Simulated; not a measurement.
BH3SCl2: several calculations on one system

**1. Relaxation**

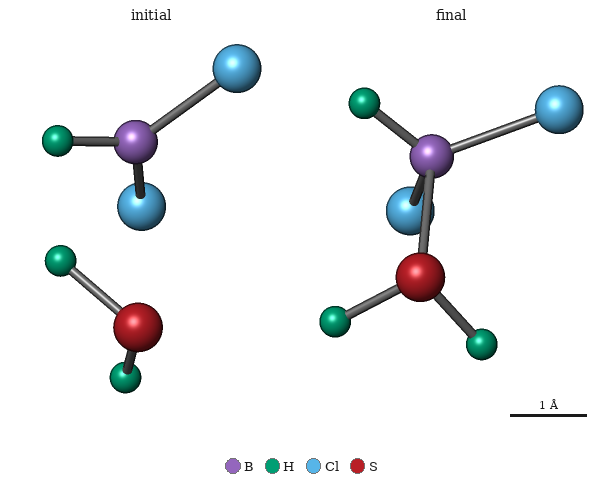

The structure of BH3SCl2 before (left) and after (right) a relaxation, at one scale.

A ball-and-stick model, seen from a free direction.

The run was meant to prepare an end point of a later path (reaction) calculation, from a guessed geometry; whether the relaxed structure still is that end point isn't judged here.

All numbers below come from RKS PBE0-D4/cc-pVDZ. (no spin polarisation; force threshold 0.03 eV/Å; at most 50 steps)

Q: What changed between the two?

A: The largest move after the best rigid fit is that of an H atom, 0.98 Å. By element the largest moves are H 0.98 Å, S 0.75 Å, Cl 0.61 Å, B 0.32 Å. Among the contacts that change: B–S 3.091 → 2.113 Å, Cl–S 3.894 → 3.067 Å, Cl–S 3.769 → 3.150 Å, B–Cl 1.743 → 1.818 Å. New bonds form, among them: B–S (3.09 → 2.11 Å). Among the angles between lasting bonds that change: Cl–B–Cl 120.9° → 115.5°, H–B–Cl 119.5° → 115.3°, H–B–Cl 119.2° → 115.2°. Over 18 accepted moves (23 points after the start) the energy falls by 24.2 kJ/mol. Largest force component: 0.72 eV/Å at the start, 0.028 eV/Å at the end. The line search rejected the trial steps at points 2, 3, 8, 10, 16 of the run, counted from 0. Cost: 53 s on 2 threads of Arm Neoverse V1 (shared host), peak memory 0.18 GiB.

**2. Relaxation**

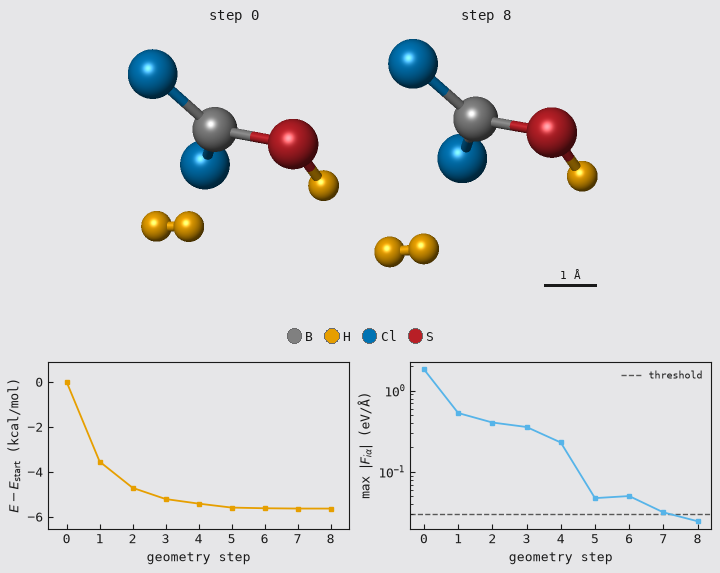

First and last geometry of a relaxation of BH$_{3}$SCl$_{2}$, with the history of the run. Style: ball-and-stick. Shown at a tilt.

The run was meant to prepare an end point of a later path (reaction) calculation, from a guessed geometry; whether the relaxed structure still is that end point isn't judged here.

The calculation used RKS PBE0-D4/cc-pVDZ.

The input:
```yaml
crystal:
  periodic: [false, false, false]
  atoms:
    - { symbol: B, position_ang: [0.105377, -0.651327, -0.456488] }
    - { symbol: H, position_ang: [-0.095114, 0.158657, 1.794195] }
    - { symbol: Cl, position_ang: [1.541392, 0.322524, -0.697453] }
    - { symbol: Cl, position_ang: [-1.478908, -0.000724, -0.832166] }
    - { symbol: S, position_ang: [0.3447, -2.407038, 0.090992] }
    - { symbol: H, position_ang: [-0.974556, -2.714831, 0.083416] }
    - { symbol: H, position_ang: [0.021109, -0.54446, 1.890804] }
basis:
  gaussian: { orbitals: cc-pVDZ }
hamiltonian:
  xc: pbe0
  dispersion: d4
relax:
  f_tol: 0.03
  max_steps: 50
output:
  orbitals: {}
```

Run as
```bash
dft run input.yaml --threads 2 --pin off --max-ram 3072MiB --backend cpu --events-out ev --progress --plain --runs-dir out
```

> Read the history and describe the run.

It converged. After 8 geometry steps the energy has fallen by 5.63 kcal/mol. The largest force component goes from 1.8 to 0.025 eV/Å. The atom that moves furthest after the best rigid fit is H2 (0.66 Å). Largest moves by element: H 0.66 Å, S 0.29 Å, B 0.28 Å, Cl 0.28 Å. Some distances before and after: B1–S5 1.855 → 1.795 Å, H2–H7 0.719 → 0.762 Å. The run took 21 s on 2 threads of Arm Neoverse V1, on a shared host, peak memory 0.18 GiB.

Limits of the set-up: the start holds two separate molecules, 2.4 Å apart at their closest, whose relative position is a soft coordinate.

**3. Path**

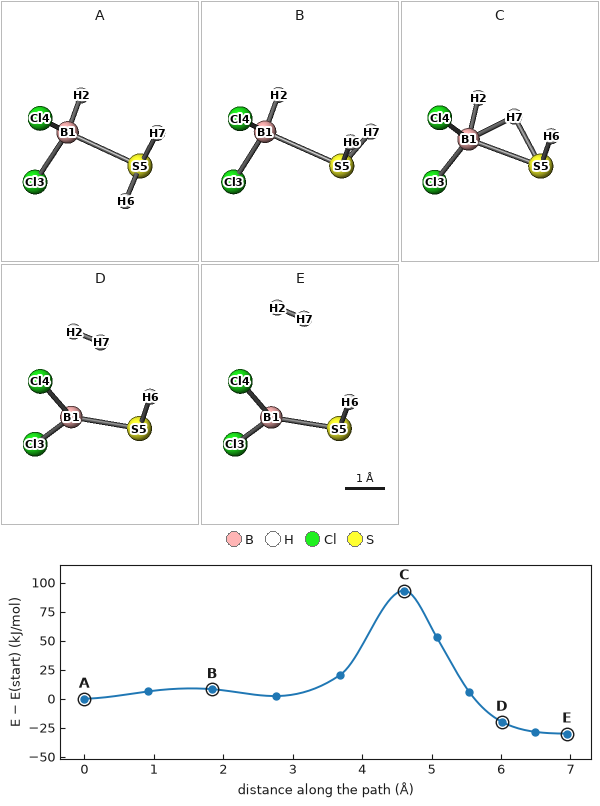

NEB run on BH₃SCl₂. Images are numbered from 0 (start) to 10 (end). Frames A to E are images 0, 2, 5, 8, 10. The picture is a ball-and-stick view, seen at a tilt.

The calculation used RKS PBE0-D4/cc-pVDZ. Settings: 9 movable images; climbing image; force threshold 0.03 eV/Å; iteration limit 60; starting path through a guess of the saddle point.

### Describe the mechanism and the energy profile.

The highest point, image 5, lies 93.2 kJ/mol above the start and 123.2 kJ/mol above the end; the end is at −30.0 kJ/mol relative to the start. The profile has 2 maxima (images 2, 5) with a dip at image 3 (+2.3 kJ/mol), so the process runs in steps. The path has more than one stage, and so few images may leave a stage unresolved. Breaking: B1–H2 (1.21 → 1.32 at the top → 3.34 Å), S5–H7 (1.36 → 1.65 at the top → 3.44 Å). Forming: H2–H7 (2.95 → 1.08 at the top → 0.76 Å). The band converged in 20 iterations. The largest component of the band force went from 5.8 to 0.022 eV/Å. The climbing image converged on the top of the path. Its curvatures weren't checked.

The run took 6.2 min on 2 threads of Arm Neoverse V1 (shared host), peak memory 0.18 GiB.
